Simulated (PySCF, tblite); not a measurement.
**methyl acetate (C₃H₆O₂): a rotation path, then NMR shifts and spin-spin couplings on frames**

How do NMR shifts and spin-spin couplings of methyl acetate (C₃H₆O₂) (`COC(C)=O`) change as the atoms move?

Programs: tblite 0.8.0 and PySCF 2.14.0, with density-fitted response routines of our own. Each step states its level of theory. These are calculated values for one molecule in the gas phase, unless marked as measured. Atoms count from 0, in the outputs and in this text.

### 1 Starting geometry

11 atoms, charge 0, multiplicity 1; geometry from: GFN2-xTB.

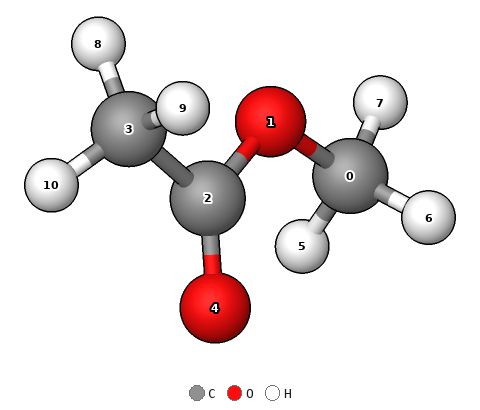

The starting geometry (carbon grey, oxygen red, hydrogen white), atoms numbered.

### 2 A band between two rotamers with GFN2-xTB

What the job is given:

```
{"job": {"kind": "neb", "xc": "GFN2-xTB", "basis": "xTB", "atoms": [3, 2, 1, 0], "turn": 180}, "charge": 0, "multiplicity": 1}
C      1.853105     0.014947     0.009211
O      0.531192     0.456010    -0.267455
C     -0.463347    -0.332670     0.162671
C     -1.804295     0.262684    -0.174021
O     -0.284545    -1.369421     0.742867
H      1.976348    -1.025079    -0.298939
H      2.062915     0.092492     1.078020
H      2.515952     0.665563    -0.555268
H     -1.740947     0.824979    -1.100357
H     -2.095581     0.940392     0.626302
H     -2.545372    -0.527227    -0.248995
```

With the program's defaults for keys left out, this is: GFN2-xTB climbing-image nudged elastic band, gas phase.

Started as:

```bash
$ OMP_NUM_THREADS=1 python probes_run.py task.json out
```

The driver reads the jobs from task.json and runs them one after another.

Output:

```text
image   E - E0 / eV
  0      -0.0000
  1       0.0094
  2       0.1501
  3       0.4552
  4       0.6270
  5       0.5418
  6       0.4235
  7       0.3141
  8       0.2660
```

The final band, with the dihedral C3–C2–O1–C0:

| image | dihedral (°) | energy (eV) | energy (kcal/mol) |
| --- | --- | --- | --- |
| 0 | 179 | 0.000 | 0.0 |
| 1 | 185 | 0.009 | 0.2 |
| 2 | 208 | 0.150 | 3.5 |
| 3 | 239 | 0.455 | 10.5 |
| 4 | 273 | 0.627 | 14.5 |
| 5 | 307 | 0.542 | 12.5 |
| 6 | 342 | 0.423 | 9.8 |
| 7 | 353 | 0.314 | 7.2 |
| 8 | 360 | 0.266 | 6.1 |

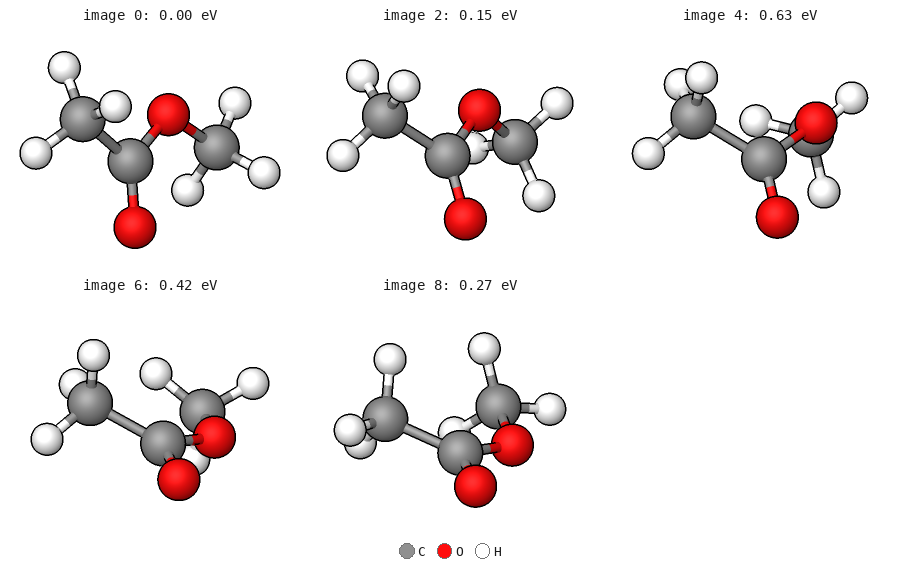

Images along the band.

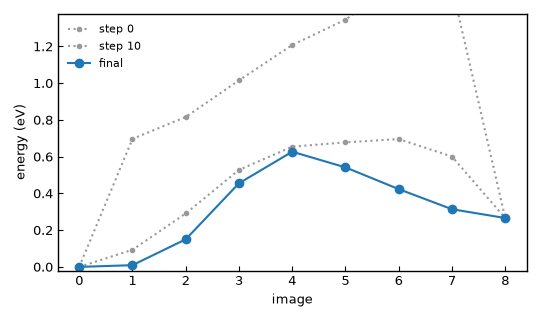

Energy along the band, early and final.

### 3 Shielding tensors: image 0, PBE0/pcSseg-1

What the job is given:

```
{"job": {"kind": "nmr", "xc": "PBE0", "basis": "pcSseg-1", "pop": false}, "charge": 0, "multiplicity": 1}
C      1.853100     0.014900     0.009200
O      0.531200     0.456000    -0.267500
C     -0.463300    -0.332700     0.162700
C     -1.804300     0.262700    -0.174000
O     -0.284500    -1.369400     0.742900
H      1.976300    -1.025100    -0.298900
H      2.062900     0.092500     1.078000
H      2.516000     0.665600    -0.555300
H     -1.740900     0.825000    -1.100400
H     -2.095600     0.940400     0.626300
H     -2.545400    -0.527200    -0.249000
```

Level: GIAO PBE0/pcSseg-1 NMR shielding, non-relativistic, gas phase.

Output:

```text
coarse grid: 9152 points
cycle   1  E = -267.8722528516  dE =  7.054e-01  |g| = 8.596e-01  |ddm| = 2.768e+00
cycle   2  E = -267.5831849979  dE =  2.891e-01  |g| = 1.525e+00  |ddm| = 1.475e+00
cycle   3  E = -267.9978545197  dE = -4.147e-01  |g| = 2.487e-01  |ddm| = 1.074e+00
cycle   4  E = -268.0088278350  dE = -1.097e-02  |g| = 7.615e-02  |ddm| = 1.900e-01
cycle   5  E = -268.0097158491  dE = -8.880e-04  |g| = 2.064e-02  |ddm| = 4.532e-02
cycle   6  E = -268.0098084989  dE = -9.265e-05  |g| = 3.880e-03  |ddm| = 1.491e-02
cycle   7  E = -268.0098115077  dE = -3.009e-06  |g| = 8.893e-04  |ddm| = 2.782e-03
final grid: 88272 points
cycle   8  E = -268.0601368610  dE = -1.235e-05  |g| = 1.280e-02  |ddm| = 1.780e-02
cycle   9  E = -268.0600984821  dE =  3.838e-05  |g| = 1.953e-02  |ddm| = 1.704e-02
cycle  10  E = -268.0601656874  dE = -6.721e-05  |g| = 2.152e-03  |ddm| = 1.088e-02
cycle  11  E = -268.0601665109  dE = -8.235e-07  |g| = 3.924e-04  |ddm| = 1.303e-03
cycle  12  E = -268.0601665372  dE = -2.633e-08  |g| = 1.091e-04  |ddm| = 2.913e-04
cycle  13  E = -268.0601665397  dE = -2.467e-09  |g| = 1.680e-05  |ddm| = 8.799e-05
cycle  14  E = -268.0601665398  dE = -5.798e-11  |g| = 5.139e-06  |ddm| = 1.747e-05
converged SCF energy = -268.0601665398

GIAO shielding tensors (ppm)
atom      isotropic    diamagn.    paramagn.     s11        s22        s33       span
  0 C      133.421     245.084    -111.663    103.134    118.626    178.502     75.368
  1 O      143.696     401.258    -257.562    -40.811    224.635    247.262    288.073
  2 C       10.107     251.366    -241.259    -90.238     47.994     72.565    162.803
  3 C      164.224     248.909     -84.686    142.496    156.836    193.338     50.842
  4 O     -112.213     403.190    -515.403   -402.099   -237.157    302.617    704.715
  5 H       27.536      29.666      -2.130     24.102     25.712     32.795      8.693
  6 H       28.079      29.525      -1.446     24.167     25.944     34.127      9.960
  7 H       28.054      28.927      -0.873     24.358     26.610     33.195      8.837
  8 H       29.664      29.566       0.097     25.510     29.365     34.116      8.606
  9 H       29.448      28.484       0.964     26.583     27.507     34.253      7.671
 10 H       29.855      28.353       1.502     25.991     28.296     35.279      9.287
```

Run time: 7.7 s. Hardware: 1 thread of Arm Neoverse V1, shared host; peak memory 0.53 GiB.

Shifts follow as δ = σ(reference) − σ, with reference shieldings (ppm) from runs at the same level and on the same kind of geometry: ¹H TMS 31.72, ¹³C TMS 186.9, ¹⁷O H2O 336.1. The references are single molecules in the gas phase, so shifts against H2O, NH3, PH3, H3PO4 or CFCl3 are not on the usual liquid scales and can be off by tens of ppm. Each atom is listed at this fixed geometry, with no averaging over motion; a spectrum would average atoms that exchange fast.

| atoms | environment | σ (ppm) | δ (ppm) |
| --- | --- | --- | --- |
| C2 | ester carbonyl carbon | 10.1 | 176.8 |
| C0 | methyl carbon bonded to O | 133.4 | 53.5 |
| C3 | methyl carbon α to a carbonyl | 164.2 | 22.7 |
| H5 | hydrogen on a methyl carbon bonded to O | 27.54 | 4.18 |
| H7 | hydrogen on a methyl carbon bonded to O | 28.05 | 3.66 |
| H6 | hydrogen on a methyl carbon bonded to O | 28.08 | 3.64 |
| H9 | hydrogen on a methyl carbon α to a carbonyl | 29.45 | 2.27 |
| H8 | hydrogen on a methyl carbon α to a carbonyl | 29.66 | 2.05 |
| H10 | hydrogen on a methyl carbon α to a carbonyl | 29.86 | 1.86 |
| O4 | ester carbonyl oxygen | -112.2 | 448.3 |
| O1 | ester alkoxy oxygen | 143.7 | 192.4 |

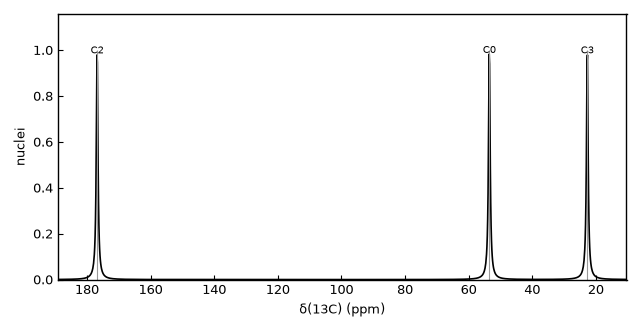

¹³C lines at the computed shifts, without couplings. Lines are broadened to a width of 0.62 ppm (Lorentzian).

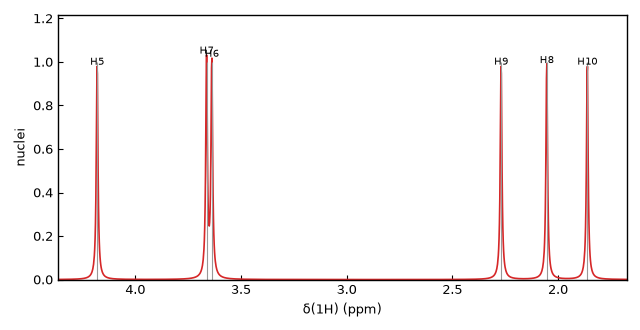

¹H lines at the computed shifts, without couplings. Lines are broadened to a width of 0.01 ppm (Lorentzian).

### 4 Spin-spin couplings: image 0, B3LYP/pcJ-1

Settings changed since step 3:

```diff
@@ -1,2 +1,2 @@
-{"job": {"kind": "nmr", "xc": "PBE0", "basis": "pcSseg-1", "pop": false}, "charge": 0, "multiplicity": 1}
+{"job": {"kind": "j", "xc": "B3LYP", "basis": "pcJ-1"}, "charge": 0, "multiplicity": 1}
 C      1.853100     0.014900     0.009200
```

Method: B3LYP/pcJ-1 indirect spin-spin coupling, non-relativistic, gas phase.

Output:

```text
coarse grid: 9152 points
cycle   1  E = -268.1844043171  dE =  6.654e-01  |g| = 9.468e-01  |ddm| = 2.561e+00
cycle   2  E = -267.7871039646  dE =  3.973e-01  |g| = 1.756e+00  |ddm| = 1.645e+00
cycle   3  E = -268.3261699565  dE = -5.391e-01  |g| = 3.117e-01  |ddm| = 1.234e+00
cycle   4  E = -268.3429759607  dE = -1.681e-02  |g| = 1.036e-01  |ddm| = 2.365e-01
cycle   5  E = -268.3445309099  dE = -1.555e-03  |g| = 3.004e-02  |ddm| = 5.954e-02
cycle   6  E = -268.3447218428  dE = -1.909e-04  |g| = 5.186e-03  |ddm| = 2.035e-02
cycle   7  E = -268.3447269585  dE = -5.116e-06  |g| = 1.178e-03  |ddm| = 3.543e-03
final grid: 88272 points
cycle   8  E = -268.4039244273  dE = -1.315e-04  |g| = 7.463e-03  |ddm| = 1.372e-02
cycle   9  E = -268.4039133004  dE =  1.113e-05  |g| = 1.051e-02  |ddm| = 9.345e-03
cycle  10  E = -268.4039334488  dE = -2.015e-05  |g| = 1.973e-03  |ddm| = 6.325e-03
cycle  11  E = -268.4039340025  dE = -5.537e-07  |g| = 8.393e-04  |ddm| = 1.442e-03
cycle  12  E = -268.4039341076  dE = -1.051e-07  |g| = 3.190e-04  |ddm| = 5.637e-04
cycle  13  E = -268.4039341261  dE = -1.855e-08  |g| = 1.622e-05  |ddm| = 1.834e-04
cycle  14  E = -268.4039341262  dE = -4.115e-11  |g| = 9.080e-06  |ddm| = 1.977e-05
converged SCF energy = -268.4039341262

Indirect spin-spin couplings (Hz)
  i      j    bonds     total        FC       PSO       DSO        SD
  0 C    1 O    1     20.748    21.968    -1.105    -0.115         -
  0 C    2 C    2     -2.533    -2.185    -0.312    -0.036         -
  0 C    3 C    3      1.539     1.564     0.083    -0.108         -
  0 C    4 O    3     -2.057    -2.303     0.243     0.003         -
  0 C    5 H    1    150.559   149.677     0.101     0.782         -
  0 C    6 H    1    150.362   149.442     0.158     0.762         -
  0 C    7 H    1    152.053   151.141     0.201     0.711         -
  0 C    8 H    4      0.577     0.613     0.311    -0.347         -
  0 C    9 H    4     -0.348    -0.325     0.321    -0.345         -
  0 C   10 H    4      1.620     1.658     0.374    -0.412         -
  1 O    2 C    1     36.828    29.534     7.464    -0.170         -
  1 O    3 C    2    -22.487   -22.922     0.440    -0.004         -
  1 O    5 H    2     -1.957    -1.252    -0.828     0.123         -
  1 O    6 H    2     -2.419    -1.791    -0.746     0.118         -
  1 O    7 H    2    -14.923   -14.335    -0.645     0.057         -
  1 O    8 H    3     -1.454    -1.566     0.229    -0.117         -
  1 O    9 H    3      0.794     0.698     0.030     0.066         -
  1 O   10 H    3     -8.046    -8.143    -0.160     0.257         -
  2 C    3 C    1     62.762    64.052    -1.578     0.288         -
  2 C    4 O    1     29.689    16.087    13.709    -0.108         -
  2 C    5 H    3      2.680     3.023    -0.353     0.009         -
  2 C    6 H    3      0.966     1.212    -0.149    -0.098         -
  2 C    7 H    3      9.257     9.365     0.470    -0.578         -
  2 C    8 H    2     -6.980    -6.852    -0.195     0.068         -
  2 C    9 H    2     -7.518    -7.596    -0.040     0.118         -
  2 C   10 H    2     -4.861    -4.612    -0.318     0.069         -
  3 C    4 O    2     -2.325    -3.612     1.240     0.047         -
  3 C    5 H    4     -0.512    -0.465     0.293    -0.340         -
  3 C    6 H    4     -0.393    -0.363     0.294    -0.324         -
  3 C    7 H    4     -0.256    -0.245     0.346    -0.356         -
  3 C    8 H    1    135.869   134.112     1.073     0.685         -
  3 C    9 H    1    131.699   129.782     1.243     0.675         -
  3 C   10 H    1    139.421   137.727     1.032     0.662         -
  4 O    5 H    4     -0.245    -0.489     0.366    -0.122         -
  4 O    7 H    4     -0.492    -0.669    -0.090     0.268         -
  4 O    8 H    3     -2.374    -2.723     0.018     0.332         -
  4 O    9 H    3     -1.059    -1.171    -0.090     0.202         -
  4 O   10 H    3     -0.556    -0.960     0.352     0.052         -
  5 H    6 H    2    -12.846   -12.888     2.426    -2.384         -
  5 H    7 H    2    -10.853   -10.830     2.707    -2.729         -
  5 H    9 H    5      0.541     0.669     1.376    -1.504         -
  6 H    7 H    2    -10.786   -10.770     2.733    -2.749         -
  6 H    9 H    5      0.919     1.015     0.550    -0.646         -
  8 H    9 H    2    -17.280   -17.414     2.748    -2.615         -
  8 H   10 H    2    -10.849   -10.940     2.934    -2.843         -
  9 H   10 H    2    -16.992   -17.112     2.788    -2.668         -
```

Wall time 17 s (1 thread of Arm Neoverse V1, shared host); peak memory 0.78 GiB.

Couplings of 1 Hz or more, nine at most for each number of bonds (isotopes 13C, 1H, 17O):

| pair | bonds | J (Hz) | Fermi contact (Hz) | dihedral (°) |
| --- | --- | --- | --- | --- |
| C0–H7 | 1 | 152.1 | 151.1 | – |
| C0–H5 | 1 | 150.6 | 149.7 | – |
| C0–H6 | 1 | 150.4 | 149.4 | – |
| C3–H10 | 1 | 139.4 | 137.7 | – |
| C3–H8 | 1 | 135.9 | 134.1 | – |
| C3–H9 | 1 | 131.7 | 129.8 | – |
| C2–C3 | 1 | 62.8 | 64.1 | – |
| O1–C2 | 1 | 36.8 | 29.5 | – |
| C2–O4 | 1 | 29.7 | 16.1 | – |
| O1–C3 | 2 | -22.5 | -22.9 | – |
| H8–H9 | 2 | -17.3 | -17.4 | – |
| H9–H10 | 2 | -17.0 | -17.1 | – |
| O1–H7 | 2 | -14.9 | -14.3 | – |
| H5–H6 | 2 | -12.8 | -12.9 | – |
| H5–H7 | 2 | -10.9 | -10.8 | – |
| H8–H10 | 2 | -10.8 | -10.9 | – |
| H6–H7 | 2 | -10.8 | -10.8 | – |
| C2–H9 | 2 | -7.5 | -7.6 | – |
| C2–H7 | 3 | 9.3 | 9.4 | 170 |
| O1–H10 | 3 | -8.0 | -8.1 | 154 |
| C2–H5 | 3 | 2.7 | 3.0 | 50 |
| O4–H8 | 3 | -2.4 | -2.7 | -148 |
| C0–O4 | 3 | -2.1 | -2.3 | -1 |
| C0–C3 | 3 | 1.5 | 1.6 | 179 |
| O1–H8 | 3 | -1.5 | -1.6 | 32 |
| O4–H9 | 3 | -1.1 | -1.2 | 93 |
| C0–H10 | 4 | 1.6 | 1.7 | – |

The spin-dipole term was not solved, so all couplings lack that part.

The response was solved for the nuclei of C, H alone, so couplings that need other nuclei can be missing.

Quadrupole couplings from the field gradients of the same density:

| atom | isotope | eQq/h (MHz) | η |
| --- | --- | --- | --- |
| O1 | 17O | -10.3 | 0.36 |
| O4 | 17O | 9.774 | 0.21 |

### 5 Shielding tensors: image 2, PBE0/pcSseg-1

What the job is given:

```
{"job": {"kind": "nmr", "xc": "PBE0", "basis": "pcSseg-1", "pop": false}, "charge": 0, "multiplicity": 1}
C      1.828800    -0.024900    -0.081700
O      0.528000     0.538000    -0.092400
C     -0.475100    -0.161400     0.465700
C     -1.769000     0.213800    -0.206800
O     -0.335100    -0.986500     1.325700
H      1.912000    -0.639100    -0.982700
H      1.994400    -0.643900     0.799700
H      2.543400     0.792800    -0.127000
H     -1.542100     0.486900    -1.234000
H     -2.234500     1.061800     0.285500
H     -2.445300    -0.634900    -0.177900
```

Level: GIAO PBE0/pcSseg-1 NMR shielding, non-relativistic, gas phase.

Output:

```text
coarse grid: 9152 points
cycle   1  E = -267.8639052490  dE =  7.125e-01  |g| = 8.628e-01  |ddm| = 2.764e+00
cycle   2  E = -267.5722478573  dE =  2.917e-01  |g| = 1.532e+00  |ddm| = 1.510e+00
cycle   3  E = -267.9900622241  dE = -4.178e-01  |g| = 2.532e-01  |ddm| = 1.104e+00
cycle   4  E = -268.0015207071  dE = -1.146e-02  |g| = 7.544e-02  |ddm| = 1.960e-01
cycle   5  E = -268.0023900997  dE = -8.694e-04  |g| = 2.066e-02  |ddm| = 4.590e-02
cycle   6  E = -268.0024827800  dE = -9.268e-05  |g| = 3.911e-03  |ddm| = 1.491e-02
cycle   7  E = -268.0024858246  dE = -3.045e-06  |g| = 8.992e-04  |ddm| = 2.847e-03
final grid: 88272 points
cycle   8  E = -268.0535712950  dE = -9.887e-06  |g| = 1.313e-02  |ddm| = 1.726e-02
cycle   9  E = -268.0535263412  dE =  4.495e-05  |g| = 2.062e-02  |ddm| = 1.847e-02
cycle  10  E = -268.0536013349  dE = -7.499e-05  |g| = 2.544e-03  |ddm| = 1.200e-02
cycle  11  E = -268.0536024808  dE = -1.146e-06  |g| = 3.851e-04  |ddm| = 1.526e-03
cycle  12  E = -268.0536025069  dE = -2.611e-08  |g| = 9.834e-05  |ddm| = 2.879e-04
cycle  13  E = -268.0536025090  dE = -2.064e-09  |g| = 1.661e-05  |ddm| = 8.557e-05
cycle  14  E = -268.0536025090  dE = -5.662e-11  |g| = 5.012e-06  |ddm| = 1.752e-05
converged SCF energy = -268.0536025090

GIAO shielding tensors (ppm)
atom      isotropic    diamagn.    paramagn.     s11        s22        s33       span
  0 C      134.317     245.682    -111.365    100.612    118.890    183.450     82.839
  1 O      155.931     402.228    -246.296    -21.543    231.102    258.235    279.778
  2 C        9.330     250.496    -241.166    -94.850     51.038     71.803    166.653
  3 C      162.821     250.244     -87.423    138.410    156.441    193.612     55.202
  4 O     -112.978     402.445    -515.423   -418.393   -237.155    316.615    735.008
  5 H       28.296      29.790      -1.494     23.389     26.699     34.801     11.412
  6 H       26.797      29.663      -2.865     23.207     26.029     31.156      7.949
  7 H       28.098      28.872      -0.773     24.410     26.448     33.437      9.027
  8 H       29.642      30.345      -0.702     25.256     29.950     33.720      8.464
  9 H       29.337      28.294       1.043     26.687     27.230     34.094      7.407
 10 H       29.843      28.810       1.033     26.067     28.353     35.108      9.040
```

Run time: 7.1 s. Hardware: 1 thread of Arm Neoverse V1, shared host; peak memory 0.55 GiB.

Key values: δ C2 177.6, C0 52.6, C3 24.1, O4 449.1, H6 4.92, H7 3.62 ppm.

### 6 J couplings: image 2, B3LYP/pcJ-1

Settings changed since step 5:

```diff
@@ -1,2 +1,2 @@
-{"job": {"kind": "nmr", "xc": "PBE0", "basis": "pcSseg-1", "pop": false}, "charge": 0, "multiplicity": 1}
+{"job": {"kind": "j", "xc": "B3LYP", "basis": "pcJ-1"}, "charge": 0, "multiplicity": 1}
 C      1.828800    -0.024900    -0.081700
```

Level: B3LYP/pcJ-1 indirect spin-spin coupling, non-relativistic, gas phase.

Output:

```text
coarse grid: 9152 points
cycle   1  E = -268.1758309798  dE =  6.727e-01  |g| = 9.507e-01  |ddm| = 2.556e+00
cycle   2  E = -267.7752221878  dE =  4.006e-01  |g| = 1.764e+00  |ddm| = 1.712e+00
cycle   3  E = -268.3181156360  dE = -5.429e-01  |g| = 3.174e-01  |ddm| = 1.291e+00
cycle   4  E = -268.3356881398  dE = -1.757e-02  |g| = 1.026e-01  |ddm| = 2.447e-01
cycle   5  E = -268.3372104347  dE = -1.522e-03  |g| = 3.005e-02  |ddm| = 6.042e-02
cycle   6  E = -268.3374013474  dE = -1.909e-04  |g| = 5.213e-03  |ddm| = 2.034e-02
cycle   7  E = -268.3374064994  dE = -5.152e-06  |g| = 1.190e-03  |ddm| = 3.630e-03
final grid: 88272 points
cycle   8  E = -268.3974976380  dE = -1.304e-04  |g| = 7.749e-03  |ddm| = 1.321e-02
cycle   9  E = -268.3974826535  dE =  1.498e-05  |g| = 1.166e-02  |ddm| = 1.057e-02
cycle  10  E = -268.3975071980  dE = -2.454e-05  |g| = 2.314e-03  |ddm| = 7.382e-03
cycle  11  E = -268.3975080182  dE = -8.202e-07  |g| = 8.202e-04  |ddm| = 1.646e-03
cycle  12  E = -268.3975081175  dE = -9.929e-08  |g| = 3.087e-04  |ddm| = 5.556e-04
cycle  13  E = -268.3975081350  dE = -1.755e-08  |g| = 1.647e-05  |ddm| = 1.797e-04
cycle  14  E = -268.3975081351  dE = -4.133e-11  |g| = 8.821e-06  |ddm| = 2.032e-05
converged SCF energy = -268.3975081351

Indirect spin-spin couplings (Hz)
  i      j    bonds     total        FC       PSO       DSO        SD
  0 C    1 O    1     20.787    22.121    -1.218    -0.115         -
  0 C    2 C    2     -2.757    -2.432    -0.285    -0.039         -
  0 C    3 C    3      1.433     1.432     0.101    -0.101         -
  0 C    4 O    3     -1.672    -2.093     0.410     0.011         -
  0 C    5 H    1    147.002   146.015     0.239     0.748         -
  0 C    6 H    1    151.048   150.227     0.045     0.777         -
  0 C    7 H    1    153.776   152.897     0.169     0.710         -
  0 C    8 H    4      0.174     0.201     0.228    -0.256         -
  0 C    9 H    4     -0.605    -0.579     0.378    -0.405         -
  0 C   10 H    4      1.905     1.933     0.342    -0.370         -
  1 O    2 C    1     37.132    30.434     6.869    -0.172         -
  1 O    3 C    2    -23.464   -23.959     0.502    -0.007         -
  1 O    5 H    2     -5.326    -4.738    -0.668     0.079         -
  1 O    6 H    2     -2.167    -1.371    -0.937     0.140         -
  1 O    7 H    2    -11.970   -11.338    -0.705     0.073         -
  1 O    8 H    3     -1.883    -2.019     0.277    -0.141         -
  1 O    9 H    3      1.359     1.231     0.056     0.072         -
  1 O   10 H    3     -8.782    -8.896    -0.139     0.253         -
  2 C    3 C    1     63.041    64.336    -1.582     0.288         -
  2 C    4 O    1     29.959    16.299    13.765    -0.105         -
  2 C    5 H    3      0.732     0.789     0.103    -0.160         -
  2 C    6 H    3      4.576     5.024    -0.493     0.045         -
  2 C    7 H    3      7.440     7.534     0.450    -0.544         -
  2 C    8 H    2     -7.678    -7.520    -0.262     0.104         -
  2 C    9 H    2     -7.150    -7.236     0.017     0.069         -
  2 C   10 H    2     -4.747    -4.531    -0.293     0.077         -
  3 C    4 O    2     -2.442    -3.747     1.258     0.048         -
  3 C    5 H    4     -0.597    -0.567     0.181    -0.211         -
  3 C    6 H    4     -0.375    -0.327     0.324    -0.373         -
  3 C    8 H    1    135.267   133.511     1.052     0.704         -
  3 C    9 H    1    133.932   132.060     1.200     0.672         -
  3 C   10 H    1    137.851   136.123     1.059     0.669         -
  4 O    6 H    4      0.290     0.036     0.434    -0.179         -
  4 O    8 H    3     -2.119    -2.473     0.023     0.331         -
  4 O    9 H    3     -1.042    -1.179    -0.078     0.214         -
  4 O   10 H    3     -0.690    -1.052     0.306     0.056         -
  5 H    6 H    2    -11.650   -11.662     2.505    -2.493         -
  5 H    7 H    2    -11.603   -11.589     2.705    -2.719         -
  5 H    8 H    5      0.241     0.307    -0.035    -0.031         -
  5 H    9 H    5      0.868     0.981     1.295    -1.408         -
  6 H    7 H    2    -11.029   -11.014     2.742    -2.757         -
  6 H   10 H    5     -0.298    -0.177     1.103    -1.225         -
  7 H    8 H    5      0.231     0.318     0.913    -0.999         -
  7 H    9 H    5      0.300     0.394     1.048    -1.142         -
  7 H   10 H    5     -0.244    -0.139     1.433    -1.538         -
  8 H    9 H    2    -17.331   -17.459     2.736    -2.607         -
  8 H   10 H    2    -10.741   -10.834     2.856    -2.763         -
  9 H   10 H    2    -17.233   -17.364     2.878    -2.748         -
```

Run time: 17 s. Hardware: 1 thread of Arm Neoverse V1, shared host; peak memory 0.78 GiB.

In short: J(C0,H5) 150.6 Hz, J(C3,H8) 135.7 Hz, J(C2,C3) 63.0 Hz (means over like pairs).

[end of part 1 of 3]
